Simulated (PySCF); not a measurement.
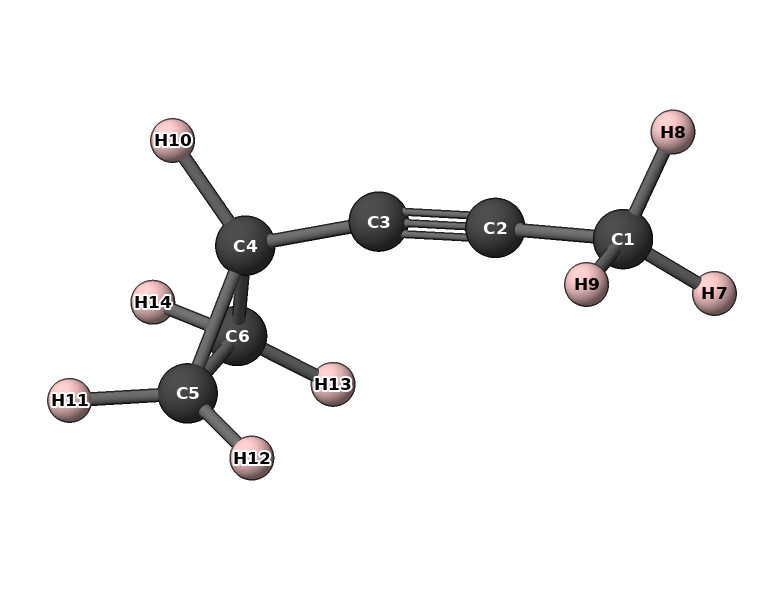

The questions are on isotropic NMR shieldings of the H atoms. Geometry: a frame of a GFN2-xTB molecular-dynamics simulation, not a minimum. Method: GIAO PBE0/pcSseg-1 NMR shielding, non-relativistic, gas phase (PySCF 2.14.0).

Which H atom is the most shielded (lowest chemical shift)?

Answer. H12 (32.01 ppm).

Which H atom is the least shielded (highest chemical shift)?

Answer. H10 (27.91 ppm).

How wide is the range of H shifts?

Answer. 4.10 ppm.

Give the isotropic NMR shieldings of the H atoms atom by atom.

```tsv
atom	σ (ppm)
H7	30.55
H8	28.98
H9	29.15
H10	27.91
H11	30.48
H12	32.01
H13	30.99
H14	31.45
```

Timing: the PBE0/pcSseg-1 NMR shielding run behind this (14 atoms in its input) took 20 s of wall time on one thread of Arm Neoverse N1, with a peak memory of 0.7 GiB. The host was shared, so the time is rough.
